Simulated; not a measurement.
# Dopants and impurities in InP

Foreign atoms in InP (F4̄3m): C on an In site (C_In); Ba on an In site (Ba_In); La on an In site (La_In). All were run with r²SCAN. Each line is the lowest formation energy of one defect, its slope the charge, its dots the transition levels. Chemical potentials are those of the pure elements.

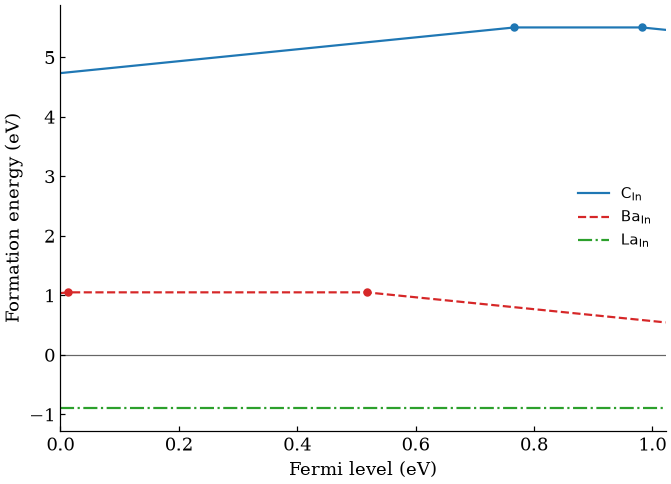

```
defect  charge states  transition levels above the valence edge (eV)
  C_In       +1 to −1                  +1/0 at 0.77 and 0/−1 at 0.98
 Ba_In       +1 to −1                  +1/0 at 0.01 and 0/−1 at 0.52
 La_In        0 to −1                             none, 0 throughout
```

Charged states carry finite-size corrections of up to 0.29 eV. Levels within about 0.2 eV of a band edge can't be told from shallow ones in a cell of 54 atoms. The gap is 1.02 eV in r²SCAN, as a rule still less than the measured one. Compounds of the foreign elements can set lower chemical potentials, which raises each defect's energy by an amount of its own and leaves its levels alone; so compare slopes and levels rather than heights.

Unless a measurement is named, the values are calculated.

Measured cost of this study's runs, whether or not they are used above, on shared hosts:

| run | level | formula | atoms | charge | k-mesh | cutoff | hardware | runs | wall time |
| --- | --- | --- | --- | --- | --- | --- | --- | --- | --- |
| relaxation of atoms | r2SCAN | In26P27C; InP | 2 to 54 | -1 to +1 | 2×2×2 to 6×6×6 | 500 eV | 8 threads of AMD EPYC 7R13 (Zen 3) | 3 | 1.8 s to 11 min each |
| relaxation of atoms | r2SCAN, spin-polarised | In26P27C | 54 | -1 to +1 | 2×2×2 | 500 eV | 8 threads of AMD EPYC 7R13 (Zen 3) | 3 | 13 to 25 min each |
| SCF, from a saved state | r2SCAN | In26P27C | 54 | -1 to +1 | 2×2×2 | 500 eV | 8 threads of AMD EPYC 7R13 (Zen 3) | 2 | 54 to 60 s each |
| SCF, from a saved state | r2SCAN, spin-polarised | In26P27C | 54 | 0 | 2×2×2 | 500 eV | 8 threads of AMD EPYC 7R13 (Zen 3) | 4 | 2.7 to 3.4 min each |
| SCF and fields at the nuclei, from a saved state | r2SCAN, spin-polarised | In26P27C | 54 | -1 to +1 | 2×2×2 | 500 eV | 8 threads of AMD EPYC 7R13 (Zen 3) | 3 | 92 s to 1.9 min each |
| SCF and bands | r2SCAN | InP | 2 | 0 | 6×6×6 | 500 eV | 8 threads of AMD EPYC 7R13 (Zen 3) | 1 | 1.9 s |
| place-levels (post-processing) | r2SCAN | In26P27C | 54 | 0 | – | – | 8 threads of AMD EPYC 7R13 (Zen 3) | 1 | 0.66 s |
| relaxation of atoms | r2SCAN | BaIn26P27; InP | 2 to 54 | -1 to +1 | 2×2×2 to 6×6×6 | 500 eV | 4 threads of Arm Neoverse V1 | 3 | 3.1 s to 35 min each |
| relaxation of atoms | r2SCAN, spin-polarised | BaIn26P27 | 54 | 0 to +1 | 2×2×2 | 500 eV | 4 threads of Arm Neoverse V1 | 2 | 66 to 79 min each |
| SCF, from a saved state | r2SCAN | BaIn26P27 | 54 | -1 to +1 | 2×2×2 | 500 eV | 4 threads of Arm Neoverse V1 | 2 | 2 min each |
| SCF, from a saved state | r2SCAN, spin-polarised | BaIn26P27 | 54 | 0 | 2×2×2 | 500 eV | 4 threads of Arm Neoverse V1 | 3 | 8.6 to 42 min each |
| SCF and fields at the nuclei, from a saved state | r2SCAN, spin-polarised | BaIn26P27 | 54 | 0 to +1 | 2×2×2 | 500 eV | 4 threads of Arm Neoverse V1 | 2 | 4.1 to 4.2 min each |
| SCF and bands | r2SCAN | InP | 2 | 0 | 6×6×6 | 500 eV | 4 threads of Arm Neoverse V1 | 1 | 3.5 s |
| place-levels (post-processing) | r2SCAN | BaIn26P27 | 54 | 0 | – | – | 4 threads of Arm Neoverse V1 | 1 | 0.46 s |
| relaxation of atoms | r2SCAN, spin-polarised | LaIn26P27 | 54 | -1 to +1 | 2×2×2 | 500 eV | 4 threads of Intel Xeon Platinum 8259CL at 2.50GHz (Skylake/Cascade Lake) | 2 | 22 to 27 min each |
| relaxation of atoms | r2SCAN | LaIn26P27; InP | 2 to 54 | 0 | 2×2×2 to 6×6×6 | 500 eV | 4 threads of Intel Xeon Platinum 8259CL at 2.50GHz (Skylake/Cascade Lake) | 2 | 4.1 s to 5.9 min each |
| SCF and fields at the nuclei, from a saved state | r2SCAN, spin-polarised | LaIn26P27 | 54 | -1 to +1 | 2×2×2 | 500 eV | 4 threads of Intel Xeon Platinum 8259CL at 2.50GHz (Skylake/Cascade Lake) | 2 | 3.3 to 3.8 min each |
| SCF, from a saved state | r2SCAN | LaIn26P27 | 54 | 0 | 2×2×2 | 500 eV | 4 threads of Intel Xeon Platinum 8259CL at 2.50GHz (Skylake/Cascade Lake) | 3 | 1.8 to 2.6 min each |
| SCF and bands | r2SCAN | InP | 2 | 0 | 6×6×6 | 500 eV | 4 threads of Intel Xeon Platinum 8259CL at 2.50GHz (Skylake/Cascade Lake) | 1 | 3.3 s |
| place-levels (post-processing) | r2SCAN | LaIn26P27 | 54 | 0 | – | – | 4 threads of Intel Xeon Platinum 8259CL at 2.50GHz (Skylake/Cascade Lake) | 1 | 0.46 s |

Each time is that of one step. Some steps read the files of earlier runs, which need not all be listed here.
